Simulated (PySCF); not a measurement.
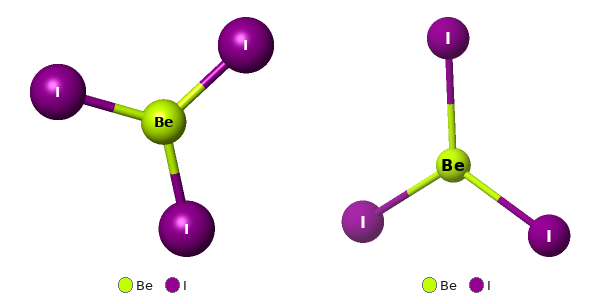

Two views of one molecule.

State: charge −1, singlet.

What does the picture show?

The species is BeI₃⁻. The point group is D3h. All atoms lie on one plane. Coordination: 1 Be trigonal planar.

The parts below concern this one geometry. Atoms keep their numbers from picture to picture. The geometry was computed by an optimisation with PBE0/def2-SVPD with core potentials.

## Electronic properties

Level of theory: RKS-based PBE0, Be def2-SVPD, I def2-SVPD with ECP28; scalar-relativistic core potentials; density fitting (PySCF 2.14.0).

What does the calculation give?

- HOMO energy (Kohn–Sham orbital): −3.00 eV
- mean static polarisability: 142.9 bohr³
- ideal-gas entropy at 298 K (rigid rotor, harmonic): 364.1 J/(mol K)
- harmonic zero-point energy: 9.9 kJ/mol

## Charges

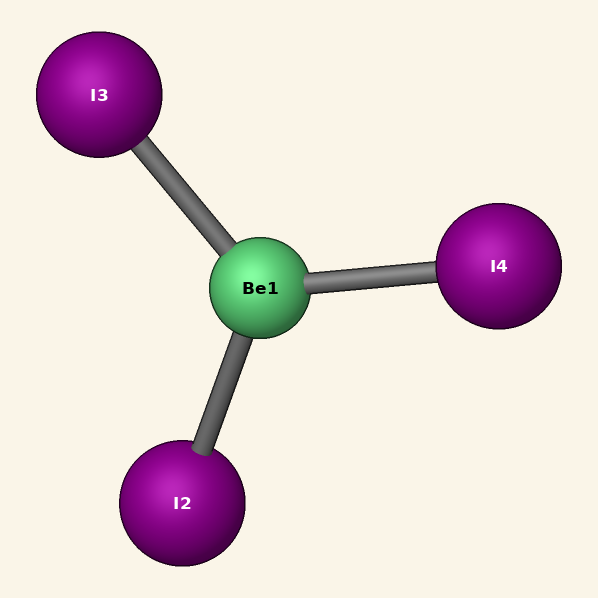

The questions are on atomic polar tensor charges. Method: RKS-based PBE0, Be def2-SVPD, I def2-SVPD with ECP28; scalar-relativistic core potentials; density fitting (PySCF 2.14.0).

Give the atomic polar tensor charges atom by atom.

```json
{"atom": "Be1", "value (e)": "0.99"}
{"atom": "I2", "value (e)": "−0.66"}
{"atom": "I3", "value (e)": "−0.66"}
{"atom": "I4", "value (e)": "−0.66"}
```

## Thermal motion

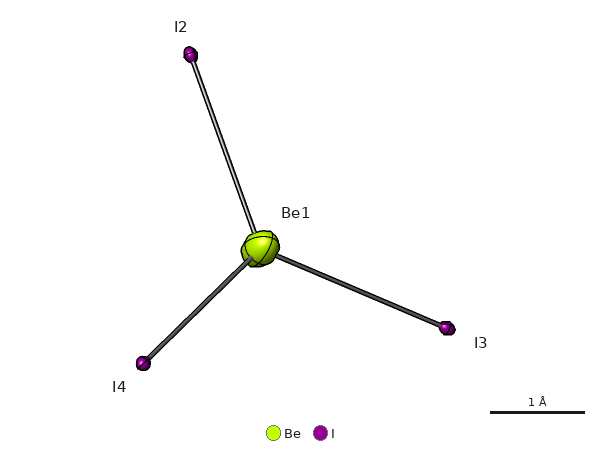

Displacement ellipsoids at the 50 % level, enlarged 2 times, from the internal vibrations of the free molecule (harmonic, no overall translation or rotation; no half-axis is drawn under 0.075 Å). Vibrations computed with RKS-based PBE0, Be def2-SVPD, I def2-SVPD with ECP28; scalar-relativistic core potentials; density fitting (PySCF 2.14.0). Temperature: 0 K (zero-point motion alone).

List U_eq and the three principal root-mean-square amplitudes for each kind of atom.

```tsv
atom	U_eq (Å²)	rms amplitudes (Å)
Be1	0.0048	0.060, 0.060, 0.085
I2, I3, I4	0.00052	0.002, 0.025, 0.030
```

Timing: the PySCF run behind this (4 atoms in its input) needed 20 s (wall time) on 4 threads (processor not recorded).
